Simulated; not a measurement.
**Geometry relaxation of BHCl$_{3}$F**

The run: geometry relaxation of BHCl$_{3}$F. Method and program: RHF/6-31G*.

The input holds or restrains some coordinates. It belongs to a series of runs on one base structure; here: pulled along the bonds that form and break, towards end B. Figures and captions count atoms from 1; the log counts them from 0 in places.

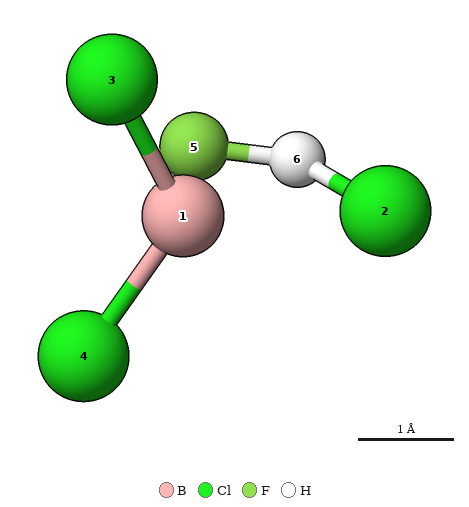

*The starting structure (ball-and-stick view, seen at a tilt; atoms are numbered from 1 in the order of the input).*

Bond lengths as drawn: B–Cl 1.86 Å, Cl–H 1.36 Å and F–H 1.09 Å.

The input:
```yaml
crystal:
  periodic: [false, false, false]
  atoms:
    - { symbol: B, position_ang: [0.0, 0.0, 0.0] }
    - { symbol: Cl, position_ang: [0.0, 0.0, 2.21] }
    - { symbol: Cl, position_ang: [1.6108, 0.0, -0.93] }
    - { symbol: Cl, position_ang: [-1.6108, 0.0, -0.93] }
    - { symbol: F, position_ang: [0.0677, -1.5359, 0.5108] }
    - { symbol: H, position_ang: [0.0526, -1.1933, 1.5499] }
basis:
  gaussian: { orbitals: "6-31G*" }
hamiltonian:
  xc: hf
relax:
  f_tol: 0.15
  max_steps: 25
  restrain:
    - { distance: [0, 4], at: 1.32, k: 30.0 }
    - { distance: [5, 1], at: 1.37, k: 30.0 }
    - { distance: [0, 1], at: 3.06, k: 30.0 }
    - { distance: [5, 4], at: 2.12, k: 30.0 }
output:
  orbitals: {}
```

Command:
```bash
dft run input.yaml --threads 1 --pin off --max-ram 2048MiB --backend cpu --events-out ev --progress --plain --runs-dir out
```

The program's output:
```
The last accepted step is kept in [file] (removed where the run ends without a failure and the disk answers)
Engine: dft, aarch64-unknown-linux-gnu
Functional definition: HF
  exchange = exact_x
  correlation = 0
903 factors; integrals over basis functions are off by at most 6.1e-4 eV
mean field evaluation 1: about -40899.8154 eV, gradient 3.2e1 eV
mean field evaluation 2: about -40899.8822 eV, gradient 3.2e1 eV
mean field evaluation 4: about -40902.6622 eV, gradient 2.3e0 eV
mean field evaluation 8: about -40902.6945 eV, gradient 1.9e-1 eV
mean field -40902.69462292 eV, -1503.1463025501 hartree, gradient 1.5e-5 eV, S^2 0.000000; 0 other end points of the search recorded, 0 dependent functions left out
the calculation of the forces begins
reference -40902.69462292 eV, -1503.1463025501 hartree; 33, 33 occupied and 56, 56 virtual orbitals, 903 factors
relax step   1: F+E_penalty+E_count = -40902.69462292 eV  Δ(F+E_penalty+E_count) = +0.000e0 eV  max|allowed force component| = 4.424e0 eV/Å  E_restraint = 27.97133436 eV  max|allowed force component, restraints' pulls added| = 3.488e1 eV/Å  Δτ_max = 0.0000 Å  (36 SCF iters, accepted)
  distance B 0 - F 4 = 1.6200 Å
  distance H 5 - Cl 1 = 1.3647 Å
  distance B 0 - Cl 1 = 2.2100 Å
  distance H 5 - F 4 = 1.0942 Å
these checks for a lower state are left out or cut short: starts, cluster_reference, orbital_swaps, neighbouring_geometries, increment
903 factors; integrals over basis functions are off by at most 8.9e-4 eV
mean field evaluation 16: about -40903.9840 eV, gradient 3.5e-1 eV
mean field -40903.98437643 eV, -1503.1937001172 hartree, gradient 2.1e-5 eV, S^2 0.000000; 0 other end points of the search recorded, 0 dependent functions left out
the calculation of the forces begins
reference -40903.98437643 eV, -1503.1937001172 hartree; 33, 33 occupied and 56, 56 virtual orbitals, 903 factors
relax step   2: F+E_penalty+E_count = -40903.98437643 eV  Δ(F+E_penalty+E_count) = -1.290e0 eV  max|allowed force component| = 5.471e0 eV/Å  E_restraint = 12.17493470 eV  max|allowed force component, restraints' pulls added| = 2.367e1 eV/Å  Δτ_max = 0.1950 Å  (37 SCF iters, accepted)
  distance B 0 - F 4 = 1.5186 Å
  distance H 5 - Cl 1 = 1.3892 Å
  distance B 0 - Cl 1 = 2.5622 Å
  distance H 5 - F 4 = 1.3961 Å
these checks for a lower state are left out or cut short: starts, cluster_reference, orbital_swaps, neighbouring_geometries, increment
903 factors; integrals over basis functions are off by at most 7.2e-4 eV
mean field -40905.36599173 eV, -1503.2444735433 hartree, gradient 5.9e-5 eV, S^2 0.000000; 0 other end points of the search recorded, 0 dependent functions left out
the calculation of the forces begins
reference -40905.36599173 eV, -1503.2444735433 hartree; 33, 33 occupied and 56, 56 virtual orbitals, 903 factors
relax step   3: F+E_penalty+E_count = -40905.36599173 eV  Δ(F+E_penalty+E_count) = -1.382e0 eV  max|allowed force component| = 4.023e0 eV/Å  E_restraint = 2.74754619 eV  max|allowed force component, restraints' pulls added| = 1.156e1 eV/Å  Δτ_max = 0.1935 Å  (32 SCF iters, accepted)
  distance B 0 - F 4 = 1.3678 Å
  distance H 5 - Cl 1 = 1.3291 Å
  distance B 0 - Cl 1 = 2.8470 Å
  distance H 5 - F 4 = 1.7542 Å
these checks for a lower state are left out or cut short: starts, cluster_reference, orbital_swaps, neighbouring_geometries, increment
903 factors; integrals over basis functions are off by at most 7.5e-4 eV
mean field evaluation 32: about -40906.1959 eV, gradient 2.1e-3 eV
mean field -40906.19585109 eV, -1503.2749703120 hartree, gradient 2.7e-5 eV, S^2 0.000000; 0 other end points of the search recorded, 0 dependent functions left out
the calculation of the forces begins
reference -40906.19585109 eV, -1503.2749703120 hartree; 33, 33 occupied and 56, 56 virtual orbitals, 903 factors
relax step   4: F+E_penalty+E_count = -40906.19585109 eV  Δ(F+E_penalty+E_count) = -8.299e-1 eV  max|allowed force component| = 1.465e0 eV/Å  E_restraint = 0.14806320 eV  max|allowed force component, restraints' pulls added| = 2.633e0 eV/Å  Δτ_max = 0.1994 Å  (30 SCF iters, accepted)
  distance B 0 - F 4 = 1.2914 Å
  distance H 5 - Cl 1 = 1.3061 Å
  distance B 0 - Cl 1 = 3.0601 Å
  distance H 5 - F 4 = 2.0495 Å
these checks for a lower state are left out or cut short: starts, cluster_reference, orbital_swaps, neighbouring_geometries, increment
903 factors; integrals over basis functions are off by at most 7.7e-4 eV
mean field -40906.37845992 eV, -1503.2816810628 hartree, gradient 2.9e-5 eV, S^2 0.000000; 0 other end points of the search recorded, 0 dependent functions left out
the calculation of the forces begins
reference -40906.37845992 eV, -1503.2816810628 hartree; 33, 33 occupied and 56, 56 virtual orbitals, 903 factors
relax step   5: F+E_penalty+E_count = -40906.37845992 eV  Δ(F+E_penalty+E_count) = -1.826e-1 eV  max|allowed force component| = 1.562e0 eV/Å  E_restraint = 0.06535793 eV  max|allowed force component, restraints' pulls added| = 1.456e0 eV/Å  Δτ_max = 0.1998 Å  (30 SCF iters, accepted)
  distance B 0 - F 4 = 1.3032 Å
  distance H 5 - Cl 1 = 1.3195 Å
  distance B 0 - Cl 1 = 3.0686 Å
  distance H 5 - F 4 = 2.0819 Å
these checks for a lower state are left out or cut short: starts, cluster_reference, orbital_swaps, neighbouring_geometries, increment
903 factors; integrals over basis functions are off by at most 8.1e-4 eV
mean field -40906.52582849 eV, -1503.2870967581 hartree, gradient 2.3e-5 eV, S^2 0.000000; 0 other end points of the search recorded, 0 dependent functions left out
the calculation of the forces begins
reference -40906.52582849 eV, -1503.2870967581 hartree; 33, 33 occupied and 56, 56 virtual orbitals, 903 factors
relax step   6: F+E_penalty+E_count = -40906.52582849 eV  Δ(F+E_penalty+E_count) = -1.474e-1 eV  max|allowed force component| = 1.614e0 eV/Å  E_restraint = 0.04427529 eV  max|allowed force component, restraints' pulls added| = 1.695e-1 eV/Å  Δτ_max = 0.1878 Å  (32 SCF iters, accepted)
  distance B 0 - F 4 = 1.3130 Å
  distance H 5 - Cl 1 = 1.3178 Å
  distance B 0 - Cl 1 = 3.0707 Å
  distance H 5 - F 4 = 2.1277 Å
these checks for a lower state are left out or cut short: starts, cluster_reference, orbital_swaps, neighbouring_geometries, increment
903 factors; integrals over basis functions are off by at most 8.1e-4 eV
mean field -40906.53174970 eV, -1503.2873143584 hartree, gradient 2.1e-5 eV, S^2 0.000000; 0 other end points of the search recorded, 0 dependent functions left out
the calculation of the forces begins
reference -40906.53174970 eV, -1503.2873143584 hartree; 33, 33 occupied and 56, 56 virtual orbitals, 903 factors
relax step   7: F+E_penalty+E_count = -40906.53174970 eV  Δ(F+E_penalty+E_count) = -5.921e-3 eV  max|allowed force component| = 1.595e0 eV/Å  E_restraint = 0.04554972 eV  max|allowed force component, restraints' pulls added| = 5.858e-2 eV/Å  Δτ_max = 0.0342 Å  (32 SCF iters, accepted)
  distance B 0 - F 4 = 1.3147 Å
  distance H 5 - Cl 1 = 1.3170 Å
  distance B 0 - Cl 1 = 3.0715 Å
  distance H 5 - F 4 = 2.1283 Å
903 factors; integrals over basis functions are off by at most 8.1e-4 eV
mean field evaluation 64: about -40906.5316 eV, gradient 1.8e-1 eV
```

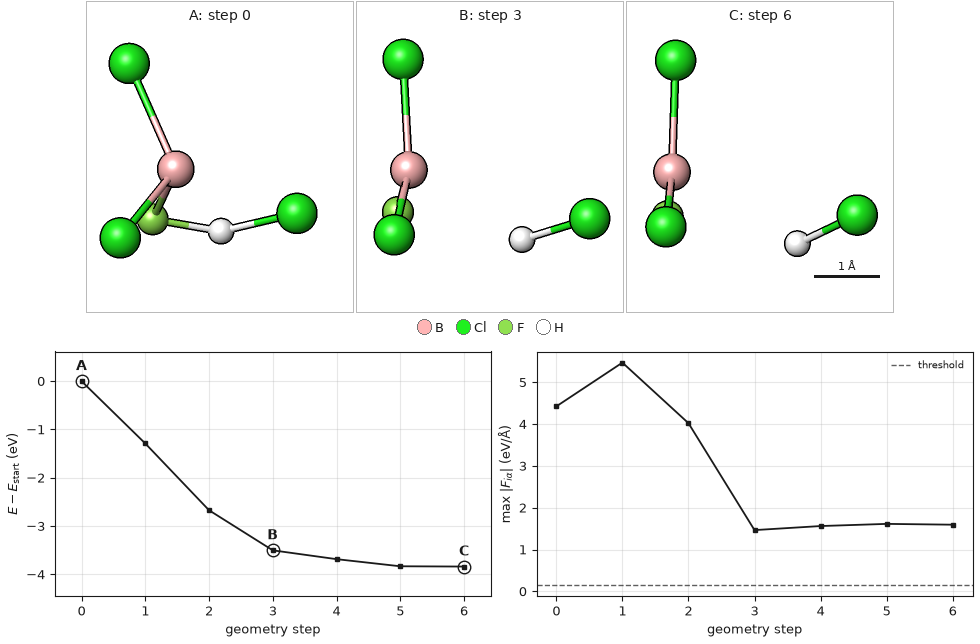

*Frames of the restrained relaxation (ball-and-stick view, seen at a tilt) above the curves, on which the letters mark them (the first geometry is step 0 here and step 1 in the log).*

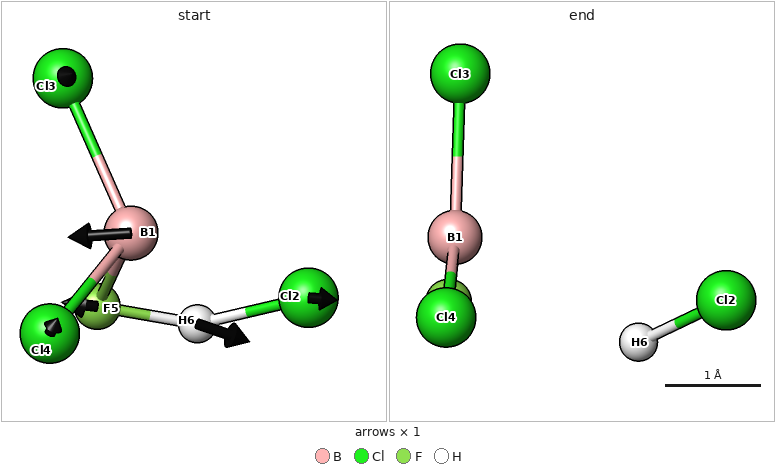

*Before (left) and after (right) the restrained relaxation, at one scale (ball-and-stick view, seen at a tilt). The black arrows give the displacements, at true length.*

Over 6 geometry steps the energy falls by 3.837 eV. Largest force component: 4.4 eV/Å at the start, 1.6 eV/Å at the end. The largest move after the best rigid fit is that of B1, 0.70 Å. By element the largest moves are B 0.70 Å, H 0.65 Å, F 0.41 Å, Cl 0.32 Å. Distances before and after: F5–H6 1.094 → 2.128 Å, B1–F5 1.620 → 1.315 Å, B1–Cl3 1.860 → 1.743 Å, Cl2–H6 1.365 → 1.317 Å. Among the angles that change: Cl3–B1–F5 97.0° → 118.7°, Cl4–B1–F5 101.2° → 118.8°, Cl3–B1–Cl4 120.0° → 122.4°. (Atoms are counted from 1 in the order of the input.)

```
mean field -40906.53174970 eV, -1503.2873143584 hartree, gradient 2.1e-5 eV, S^2 0.000000; 1 other end points of the search recorded, 0 dependent functions left out
the calculation of the forces begins
reference -40906.53174970 eV, -1503.2873143584 hartree; 33, 33 occupied and 56, 56 virtual orbitals, 903 factors
Total energy: -40906.53174970 eV, -1503.2873143584 hartree
Atom 0 at     0.014651    -0.479471    -0.503404 Å, force     0.007287    -0.265404    -0.231473 eV/Å
Atom 1 at     0.021168     0.102681     2.512435 Å, force     0.027056    -1.475954    -0.051554 eV/Å
Atom 2 at     1.532464     0.248277    -0.954189 Å, force     0.007494     0.011535    -0.007635 eV/Å
Atom 3 at    -1.520623     0.213591    -0.949054 Å, force    -0.009056     0.009235    -0.004652 eV/Å
Atom 4 at     0.029577    -1.639991     0.114099 Å, force    -0.006858     0.125853    -0.338640 eV/Å
Atom 5 at     0.043063    -1.174286     2.190814 Å, force    -0.025924     1.594735     0.633955 eV/Å
Dipole moment:     0.004306    -0.269142    -0.046942 e Å
```

Trajectory as extended XYZ (Å, eV, eV/Å), 7 frames, from step=1 to step=7:
```
6
Properties=species:S:1:pos:R:3:forces:R:3 step=1 energy=-40902.69462
B     0.0000    0.0000    0.0000    0.2062  -4.0924  -1.4563
Cl    0.0000    0.0000    2.2100   -0.1774   4.4244   1.3127
Cl    1.6108    0.0000   -0.9300   -1.7989   1.3318   1.3275
Cl   -1.6108    0.0000   -0.9300    1.9379   1.0581   1.5379
F     0.0677   -1.5359    0.5108   -0.2470  -0.8449  -2.8213
H     0.0526   -1.1933    1.5499    0.0792  -1.8769   0.0994
6
Properties=species:S:1:pos:R:3:forces:R:3 step=2 energy=-40903.98438
B     0.0041   -0.1050   -0.1563    0.2452  -5.4709  -1.9566
Cl   -0.0012    0.0331    2.4022    0.0448  -0.7160  -0.5342
Cl    1.6166    0.0208   -0.9349   -1.1617   1.5106   0.7482
Cl   -1.6130    0.0161   -0.9307    1.3473   1.2044   0.9798
F     0.0630   -1.5377    0.3437   -0.4106   2.0939  -0.8118
H     0.0509   -1.1566    1.6867   -0.0650   1.3781   1.5745
6
Properties=species:S:1:pos:R:3:forces:R:3 step=3 energy=-40905.36599
B     0.0084   -0.2299   -0.3040    0.1333  -4.0226  -1.7530
Cl   -0.0014    0.0422    2.5299    0.0679  -1.3008  -0.5177
Cl    1.6122    0.0473   -0.9325   -0.0522   1.7605  -0.0167
Cl   -1.6049    0.0375   -0.9244    0.3074   1.4166   0.2261
F     0.0553   -1.5132    0.1669   -0.3881   0.6704   0.5865
H     0.0506   -1.1131    1.8749   -0.0683   1.4759   1.4749
6
Properties=species:S:1:pos:R:3:forces:R:3 step=4 energy=-40906.19585
B     0.0112   -0.3638   -0.4501    0.0864  -0.6579  -1.4653
Cl   -0.0027    0.0769    2.5780    0.0625  -1.1155  -0.2540
Cl    1.6202    0.1250   -0.9355   -0.3823   1.0843  -0.1293
Cl   -1.6069    0.1055   -0.9232    0.4471   0.9206  -0.0434
F     0.0427   -1.5464    0.0677   -0.1557  -1.4138   1.0699
H     0.0559   -1.1264    2.0737   -0.0580   1.1823   0.8221
6
Properties=species:S:1:pos:R:3:forces:R:3 step=5 energy=-40906.37846
B    -0.0334   -0.4251   -0.4778    0.3107  -0.5562  -0.7397
Cl    0.1631    0.1066    2.5379   -0.2306  -1.5039  -0.2383
Cl    1.5656    0.2176   -0.7670   -0.3671   0.6004  -0.2594
Cl   -1.5950    0.1099   -1.0359    0.2835   0.5722  -0.0227
F    -0.0223   -1.6100    0.0645   -0.1886  -0.6748   0.4002
H     0.0422   -1.1282    2.0889    0.1921   1.5623   0.8600
6
Properties=species:S:1:pos:R:3:forces:R:3 step=6 energy=-40906.52583
B     0.0091   -0.4885   -0.4974   -0.0325  -0.1222  -0.3396
Cl    0.0502    0.1015    2.5159   -0.0231  -1.4981  -0.0616
Cl    1.5133    0.2663   -0.9406    0.1695  -0.0609   0.0323
Cl   -1.5089    0.2156   -0.9811   -0.1436  -0.0593   0.0537
F     0.0168   -1.6476    0.1196    0.0111   0.1265  -0.3291
H     0.0398   -1.1764    2.1944    0.0187   1.6140   0.6443
6
Properties=species:S:1:pos:R:3:forces:R:3 step=7 energy=-40906.53175
B     0.0147   -0.4795   -0.5034    0.0073  -0.2654  -0.2315
Cl    0.0212    0.1027    2.5124    0.0271  -1.4760  -0.0516
Cl    1.5325    0.2483   -0.9542    0.0075   0.0115  -0.0076
Cl   -1.5206    0.2136   -0.9491   -0.0091   0.0092  -0.0047
F     0.0296   -1.6400    0.1141   -0.0069   0.1259  -0.3386
H     0.0431   -1.1743    2.1908   -0.0259   1.5947   0.6340
```

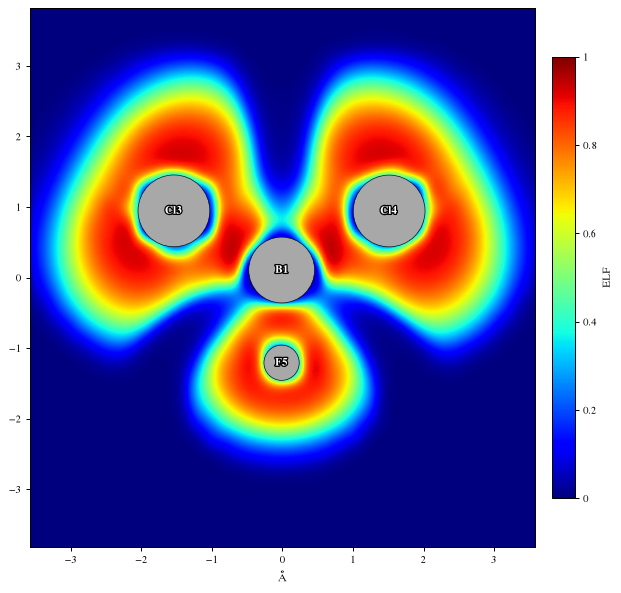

*Electron localisation function on the plane of atoms Cl3, B1 and F5. Grey discs, where drawn, cover atomic cores.*

B–F (1.31 Å): the ELF peaks at about 0.90 between the atoms, which marks a polar covalent bond. B–Cl (1.74 Å): the ELF peaks at about 0.95 between the atoms (a shared but strongly polarised pair).

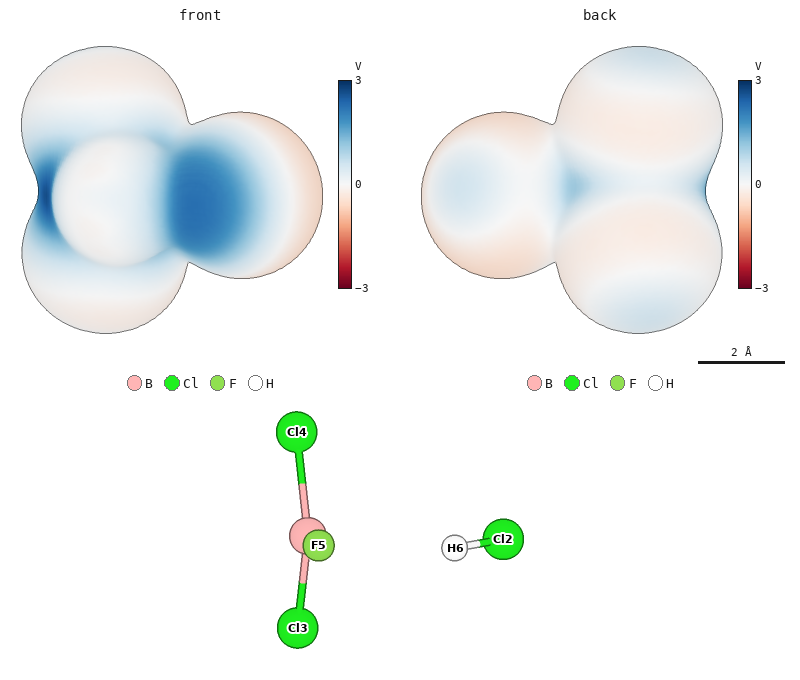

*The molecular electrostatic potential painted on the density surface at 0.002 e/bohr³, seen at a tilt and from behind; the colour scale runs from red (negative) to blue (positive). The bare structure is drawn below in the same view.*

Results in brief:

```tsv
quantity	value
outcome	converged under the restraints of the input
total energy	−40906.5317 eV
mean-field energy	−40906.5317 eV
largest force (length of the vector) at the end, held atoms and coordinates included	1.716 eV/Å
hardware	1 thread of Arm Neoverse V1, 24 GiB of memory available, shared host
wall time	17 s
peak memory	0.18 GiB
```
